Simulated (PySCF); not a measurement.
# CH₈BPSi: NMR shifts, electronic excitations and K edges in gas and solvents, part 2 of 2

PySCF 2.14.0. Atoms count from 0. Earlier steps stand in the parts before.

### Step 5. Excited states and response: B3LYP/def2-SVPD

The job: settings as JSON, then the geometry in Å.

```
{"job": {"kind": "uv", "xc": "B3LYP", "basis": "def2-SVPD", "dynamic": true, "nstates": 6, "ntriplets": 0}, "charge": 0, "multiplicity": 1}
B      2.624051     0.013643     0.659984
P      1.014496     0.922398     0.665946
Si    -0.583876    -0.477948    -0.063672
C     -2.272023     0.315317     0.137957
H      3.642824     0.578420     0.346364
H      2.648930    -1.107550     1.108023
H      1.104387     1.947719    -0.312044
H     -0.436265    -1.687195     0.800915
H     -0.366923    -0.871980    -1.490177
H     -3.066068    -0.377526    -0.181337
H     -2.350899     1.227959    -0.472687
H     -2.446750     0.589220     1.189195
```

With the program's defaults for keys left out, this is: TDDFT B3LYP/def2-SVPD, vertical, gas phase, core orbitals frozen in the response.

Output:

```text
coarse grid: 10384 points
cycle   1  E = -698.2930978339  dE = -9.329e-02  |g| = 3.445e-01  |ddm| = 3.837e+00
cycle   2  E = -698.2817939311  dE =  1.130e-02  |g| = 3.953e-01  |ddm| = 9.575e-01
cycle   3  E = -698.3280748049  dE = -4.628e-02  |g| = 2.955e-02  |ddm| = 4.680e-01
cycle   4  E = -698.3283037633  dE = -2.290e-04  |g| = 1.506e-02  |ddm| = 8.173e-02
cycle   5  E = -698.3283795486  dE = -7.579e-05  |g| = 2.989e-03  |ddm| = 3.715e-02
cycle   6  E = -698.3283827781  dE = -3.229e-06  |g| = 1.293e-03  |ddm| = 7.122e-03
final grid: 89248 points
cycle   7  E = -698.4157326014  dE = -1.387e-05  |g| = 4.088e-03  |ddm| = 4.739e-02
cycle   8  E = -698.4157271807  dE =  5.421e-06  |g| = 5.772e-03  |ddm| = 1.181e-02
cycle   9  E = -698.4157376631  dE = -1.048e-05  |g| = 3.268e-04  |ddm| = 6.996e-03
cycle  10  E = -698.4157376989  dE = -3.587e-08  |g| = 1.037e-04  |ddm| = 5.930e-04
cycle  11  E = -698.4157377029  dE = -3.972e-09  |g| = 2.430e-05  |ddm| = 1.917e-04
cycle  12  E = -698.4157377031  dE = -2.159e-10  |g| = 6.080e-06  |ddm| = 6.399e-05
converged SCF energy = -698.4157377031

Static polarisability (au): isotropic 87.296, principal 69.596 80.654 111.639

Singlet excitations
state   eV       nm        f      main configurations
  1   4.6947    264.1   0.09576   H->L 0.92
  2   5.5513    223.3   0.05433   H-1->L 0.92
  3   6.0702    204.3   0.01064   H-2->L 0.63, H-3->L 0.27
  4   6.0960    203.4   0.03630   H->L+2 0.47, H->L+1 0.46
  5   6.2528    198.3   0.04957   H->L+1 0.49, H->L+2 0.46
  6   6.6622    186.1   0.00278   H-3->L 0.37, H-2->L 0.28, H-4->L 0.27
```

Run time: 7.9 s. Hardware: 1 thread of Intel Xeon 6975P-C, shared host; peak memory 0.68 GiB.

The orbitals next to the gap, with their largest atomic shares:

| orbital | eV | atoms |
| --- | --- | --- |
| HOMO−3 | -9.39 | C3 21 %, Si2 20 %, B0 16 % |
| HOMO−2 | -9.21 | B0 20 %, P1 17 %, Si2 14 % |
| HOMO−1 | -8.45 | P1 30 %, B0 19 %, Si2 18 % |
| HOMO | -7.00 | P1 58 %, B0 18 %, Si2 9 % |
| LUMO | -1.80 | B0 48 %, P1 24 %, H5 8 % |
| LUMO+1 | -0.01 | Si2 28 %, C3 17 %, P1 13 % |
| LUMO+2 | 0.18 | P1 25 %, H6 19 %, Si2 19 % |

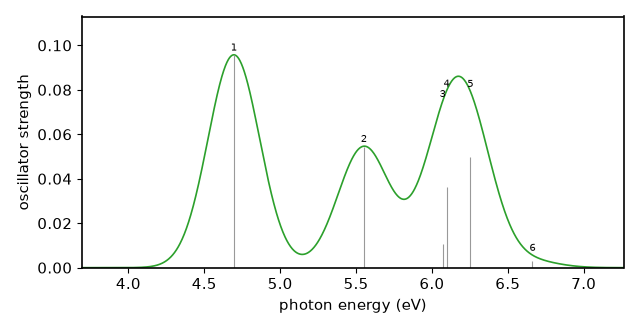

Absorption spectrum from the 6 singlet states computed; above the last one it falls off for lack of states. Lines are broadened to a width of 0.40 eV (Gaussian).

Further results of this job:

| property | computed |
| --- | --- |
| dipole moment (D) | 1.76 |
| polarisability (Å³) | 12.94 |
| HOMO–LUMO gap (eV) | 5.20 |
| −ε(HOMO) (eV) | 7.00 |
| C6 with itself (au) | 2459 |

### Step 6. TDDFT and polarisability: B3LYP/def2-SVPD in methanol

Same as in step 5 but for these lines:

```diff
@@ -1,2 +1,2 @@
-{"job": {"kind": "uv", "xc": "B3LYP", "basis": "def2-SVPD", "dynamic": true, "nstates": 6, "ntriplets": 0}, "charge": 0, "multiplicity": 1}
+{"job": {"kind": "uv", "xc": "B3LYP", "basis": "def2-SVPD", "solvent": "methanol", "nstates": 6, "ntriplets": 0}, "charge": 0, "multiplicity": 1}
 B      2.624051     0.013643     0.659984
```

Method: TDDFT B3LYP/def2-SVPD, vertical, IEF-PCM methanol (non-equilibrium linear response), core orbitals frozen in the response.

Output:

```text
coarse grid: 10384 points
cycle   1  E = -698.2964769941  dE = -9.616e-02  |g| = 3.409e-01  |ddm| = 3.840e+00
cycle   2  E = -698.2873162010  dE =  9.161e-03  |g| = 3.859e-01  |ddm| = 9.576e-01
cycle   3  E = -698.3304236531  dE = -4.311e-02  |g| = 2.859e-02  |ddm| = 4.459e-01
cycle   4  E = -698.3306292115  dE = -2.056e-04  |g| = 1.364e-02  |ddm| = 7.171e-02
cycle   5  E = -698.3306934913  dE = -6.428e-05  |g| = 1.813e-03  |ddm| = 3.291e-02
cycle   6  E = -698.3306946202  dE = -1.129e-06  |g| = 7.019e-04  |ddm| = 4.291e-03
final grid: 89248 points
cycle   7  E = -698.4180366670  dE = -1.575e-05  |g| = 2.731e-03  |ddm| = 4.679e-02
cycle   8  E = -698.4180356169  dE =  1.050e-06  |g| = 3.369e-03  |ddm| = 6.837e-03
cycle   9  E = -698.4180387103  dE = -3.093e-06  |g| = 1.433e-04  |ddm| = 3.549e-03
cycle  10  E = -698.4180387163  dE = -6.043e-09  |g| = 5.881e-05  |ddm| = 3.845e-04
cycle  11  E = -698.4180387176  dE = -1.262e-09  |g| = 1.130e-05  |ddm| = 1.420e-04
cycle  12  E = -698.4180387176  dE = -4.229e-11  |g| = 4.889e-06  |ddm| = 2.667e-05
converged SCF energy = -698.4180387176

Static polarisability (au): isotropic 122.717, principal 101.376 117.209 149.564

Singlet excitations
state   eV       nm        f      main configurations
  1   4.6032    269.3   0.12371   H->L 0.94
  2   5.4577    227.2   0.07593   H-1->L 0.93
  3   6.0387    205.3   0.01103   H-4->L 0.41, H-2->L 0.32, H-3->L 0.24
  4   6.1915    200.2   0.05178   H->L+1 0.52, H->L+2 0.43
  5   6.3843    194.2   0.07823   H->L+2 0.52, H->L+1 0.43
  6   6.5025    190.7   0.00375   H-2->L 0.64, H-4->L 0.30
```

Run time: 7.1 s. Hardware: 1 thread of Intel Xeon 6975P-C, shared host; peak memory 0.71 GiB.

In short: HOMO -6.96 eV, LUMO -1.79 eV; lowest singlet 4.60 eV.

### Step 7. TDDFT and polarisability: B3LYP/def2-SVPD in water

Same as in step 6 but for these lines:

```diff
@@ -1,2 +1,2 @@
-{"job": {"kind": "uv", "xc": "B3LYP", "basis": "def2-SVPD", "solvent": "methanol", "nstates": 6, "ntriplets": 0}, "charge": 0, "multiplicity": 1}
+{"job": {"kind": "uv", "xc": "B3LYP", "basis": "def2-SVPD", "solvent": "water", "nstates": 6, "ntriplets": 0}, "charge": 0, "multiplicity": 1}
 B      2.624051     0.013643     0.659984
```

With the program's defaults for keys left out, this is: TDDFT B3LYP/def2-SVPD, vertical, IEF-PCM water (non-equilibrium linear response), core orbitals frozen in the response.

Output:

```text
coarse grid: 10384 points
cycle   1  E = -698.2965723461  dE = -9.624e-02  |g| = 3.409e-01  |ddm| = 3.840e+00
cycle   2  E = -698.2874586715  dE =  9.114e-03  |g| = 3.857e-01  |ddm| = 9.581e-01
cycle   3  E = -698.3304987028  dE = -4.304e-02  |g| = 2.860e-02  |ddm| = 4.455e-01
cycle   4  E = -698.3307042945  dE = -2.056e-04  |g| = 1.364e-02  |ddm| = 7.156e-02
cycle   5  E = -698.3307686845  dE = -6.439e-05  |g| = 1.812e-03  |ddm| = 3.294e-02
cycle   6  E = -698.3307698126  dE = -1.128e-06  |g| = 7.071e-04  |ddm| = 4.359e-03
final grid: 89248 points
cycle   7  E = -698.4181115145  dE = -1.575e-05  |g| = 2.733e-03  |ddm| = 4.678e-02
cycle   8  E = -698.4181104624  dE =  1.052e-06  |g| = 3.372e-03  |ddm| = 6.846e-03
cycle   9  E = -698.4181135609  dE = -3.098e-06  |g| = 1.425e-04  |ddm| = 3.555e-03
cycle  10  E = -698.4181135669  dE = -5.951e-09  |g| = 5.859e-05  |ddm| = 3.815e-04
cycle  11  E = -698.4181135681  dE = -1.253e-09  |g| = 1.139e-05  |ddm| = 1.407e-04
cycle  12  E = -698.4181135682  dE = -4.434e-11  |g| = 4.910e-06  |ddm| = 2.689e-05
converged SCF energy = -698.4181135682

Static polarisability (au): isotropic 124.157, principal 102.880 118.754 150.837

Singlet excitations
state   eV       nm        f      main configurations
  1   4.6019    269.4   0.12393   H->L 0.94
  2   5.4552    227.3   0.07635   H-1->L 0.93
  3   6.0378    205.3   0.01104   H-4->L 0.42, H-2->L 0.31, H-3->L 0.24
  4   6.1946    200.1   0.05221   H->L+1 0.53, H->L+2 0.42
  5   6.3889    194.1   0.07894   H->L+2 0.53, H->L+1 0.43
  6   6.4978    190.8   0.00392   H-2->L 0.64, H-4->L 0.30
```

It took 7.1 s on 1 thread of Intel Xeon 6975P-C, shared host; peak memory 0.76 GiB.

This run: HOMO -6.96 eV, LUMO -1.79 eV; lowest singlet 4.60 eV.

### Step 8. K-edge absorption: BHandHLYP/def2-SVPD+aug-pcX-1+pcseg-1

Same as in step 7 but for these lines:

```diff
@@ -1,2 +1,2 @@
-{"job": {"kind": "uv", "xc": "B3LYP", "basis": "def2-SVPD", "solvent": "water", "nstates": 6, "ntriplets": 0}, "charge": 0, "multiplicity": 1}
+{"job": {"kind": "xas", "xc": "BHandHLYP", "basis": {"default": "aug-pcX-1", "H": "pcseg-1", "Si": "def2-SVPD", "P": "def2-SVPD"}}, "charge": 0, "multiplicity": 1}
 B      2.624051     0.013643     0.659984
```

With the program's defaults for keys left out, this is: core-valence-separated TDA BHandHLYP/aug-pcX-1 H:pcseg-1 Si:def2-SVPD P:def2-SVPD, K edges, non-relativistic, gas phase.

Output:

```text
coarse grid: 10384 points
cycle   1  E = -698.2748259178  dE = -6.708e-02  |g| = 2.536e-01  |ddm| = 3.133e+00
cycle   2  E = -698.2904165799  dE = -1.559e-02  |g| = 1.603e-01  |ddm| = 4.518e-01
cycle   3  E = -698.2971851210  dE = -6.769e-03  |g| = 3.342e-02  |ddm| = 1.771e-01
cycle   4  E = -698.2975323800  dE = -3.473e-04  |g| = 6.613e-03  |ddm| = 4.713e-02
cycle   5  E = -698.2975482998  dE = -1.592e-05  |g| = 1.842e-03  |ddm| = 1.270e-02
cycle   6  E = -698.2975498756  dE = -1.576e-06  |g| = 4.008e-04  |ddm| = 3.309e-03
final grid: 89248 points
cycle   7  E = -698.3582380253  dE = -2.507e-05  |g| = 1.708e-03  |ddm| = 1.419e-02
cycle   8  E = -698.3582382127  dE = -1.874e-07  |g| = 1.242e-03  |ddm| = 2.570e-03
cycle   9  E = -698.3582385919  dE = -3.792e-07  |g| = 1.728e-04  |ddm| = 1.156e-03
cycle  10  E = -698.3582385998  dE = -7.970e-09  |g| = 3.712e-05  |ddm| = 1.951e-04
cycle  11  E = -698.3582386004  dE = -5.232e-10  |g| = 8.040e-06  |ddm| = 6.394e-05
converged SCF energy = -698.3582386004

B K edge
   eV          f      from atoms
  185.669   0.08489   B0
  191.050   0.00348   B0
  191.292   0.00712   B0
  191.576   0.02418   B0
  191.755   0.00147   B0
  191.977   0.01528   B0
  192.148   0.00641   B0
  192.589   0.01559   B0

C K edge
   eV          f      from atoms
  285.124   0.00670   C3
  285.184   0.00261   C3
  285.947   0.03026   C3
  286.099   0.03219   C3
  286.366   0.02092   C3
  286.737   0.00451   C3
  286.773   0.00097   C3
  286.878   0.00988   C3
```

Run time: 4.6 s. Hardware: 1 thread of Intel Xeon 6975P-C, shared host; peak memory 0.71 GiB.

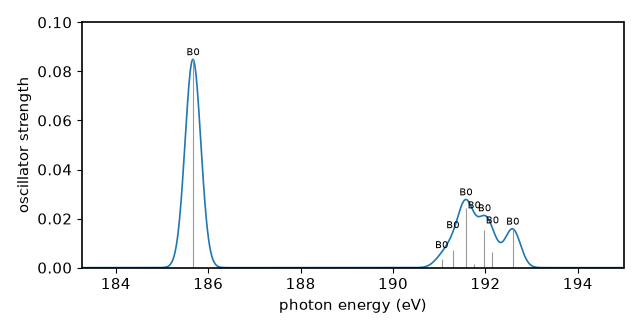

The B K edge. Lines are broadened to a width of 0.40 eV (Gaussian).

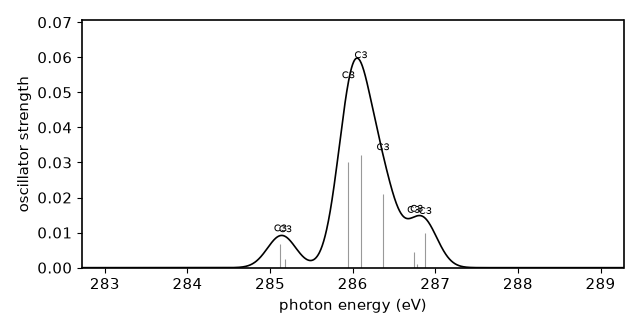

The C K edge. Lines are broadened to a width of 0.40 eV (Gaussian).

### Step 9. Run by run: NMR shifts

Shifts (ppm) of some atoms, chosen among heavy atoms and hydrogens apart, means over like atoms, with basis size and wall time:

| run | C3 | H7 | H6 | H9 | B0 | P1 | Si2 | functions | time |
| --- | --- | --- | --- | --- | --- | --- | --- | --- | --- |
| PBE0/pcSseg-1 in methanol | -3.9 | 4.62 | 3.99 | 0.53 | 83.6 | 141.5 | -41.6 | 122 | 6.6 s |
| PBE0/pcSseg-1 in water | -3.9 | 4.62 | 4.00 | 0.53 | 83.7 | 141.7 | -41.5 | 122 | 5.3 s |

The continuum's effect on the ground state:

| solvent | ε | polarisation energy (Eh) | μ (D) |
| --- | --- | --- | --- |
| methanol | 32.61 | -0.0031 | 2.32 |
| water | 78.36 | -0.0032 | 2.34 |

### Step 10. Side by side: electronic excitations

Excitations and ground-state properties, with basis size and wall time:

| run | lowest singlet (eV) | brightest (eV) | f | gap (eV) | α (Å³) | μ (D) | functions | time |
| --- | --- | --- | --- | --- | --- | --- | --- | --- |
| B3LYP/def2-SVPD | 4.69 | 4.69 | 0.096 | 5.20 | 12.94 | 1.76 | 152 | 7.9 s |
| B3LYP/def2-SVPD in methanol | 4.60 | 4.60 | 0.124 | 5.17 | 18.18 | 2.36 | 152 | 7.1 s |
| B3LYP/def2-SVPD in water | 4.60 | 4.60 | 0.124 | 5.17 | 18.40 | 2.37 | 152 | 7.1 s |

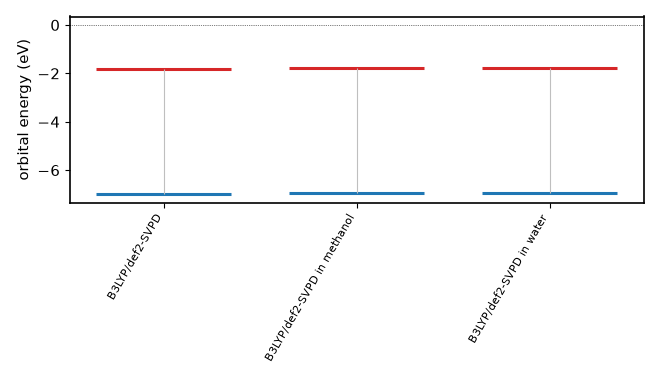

HOMO (blue) and LUMO (red) run by run.

The continuum's effect on the ground state:

| solvent | ε | polarisation energy (Eh) | μ (D) |
| --- | --- | --- | --- |
| methanol | 32.61 | -0.0028 | 2.36 |
| water | 78.36 | -0.0029 | 2.37 |

### Step 11. Outcome

The summary covers parts 1 to 2.

| quantity | value |
| --- | --- |
| point group | C1 |
| rotational constants (main isotopes) | 10.77, 2.14, 1.88 GHz |
| ¹³C shifts against TMS (PBE0/pcSseg-1, methanol) | -3.9 ppm |
| ¹H shifts against TMS (PBE0/pcSseg-1, methanol, means over atoms taken as alike) | 8.14, 4.62, 3.99, 0.53 ppm |
| ¹¹B shifts against BF3·OEt2 (PBE0/pcSseg-1, methanol) | 83.6 ppm |
| ³¹P shifts against PH3 (PBE0/pcSseg-1, methanol) | 141.5 ppm |
| ²⁹Si shifts against TMS (PBE0/pcSseg-1, methanol) | -41.6 ppm |
| lowest singlet (B3LYP/def2-SVPD) | 4.69 eV (264 nm), f = 0.096 |
| B K edge | first line 185.67 eV, strongest 185.67 eV (f = 0.085) |
| C K edge | first line 285.12 eV, strongest 286.10 eV (f = 0.032) |
| range of the shift of P1 | 141.5 to 141.7 ppm |
| range of the lowest singlet | 4.60 to 4.69 eV |

The start of the PBE0/def2-SVP relaxation was shaken at random by about 0.01 Å, so part of the energy gained, and of the first lengths quoted, undoes that. The optimisation took 9 steps and gained 0.194 eV; among the close pairs (by a distance rule), B0–H5 changed most, from 1.138 to 1.208 Å. At PBE0/pcSseg-1: The widest tensor belongs to P1: span 306 ppm, with a paramagnetic part of -526 ppm. The first singlet state (HOMO→LUMO 0.92) lies at 4.69 eV and is bright. At the B edge the strongest single line lifts a 1s electron of B0 into LUMO (weight 0.84), and it is the first line. At the C edge the strongest single line lifts a 1s electron of C3 into several orbitals, led by LUMO+5 (weight 0.27), 1.0 eV above the first line. Absolute edge energies from this method are off by several eV; spacings are better. The continuum holds electrostatics alone: no hydrogen bonds to the solvent, and the gas-phase geometry is kept.
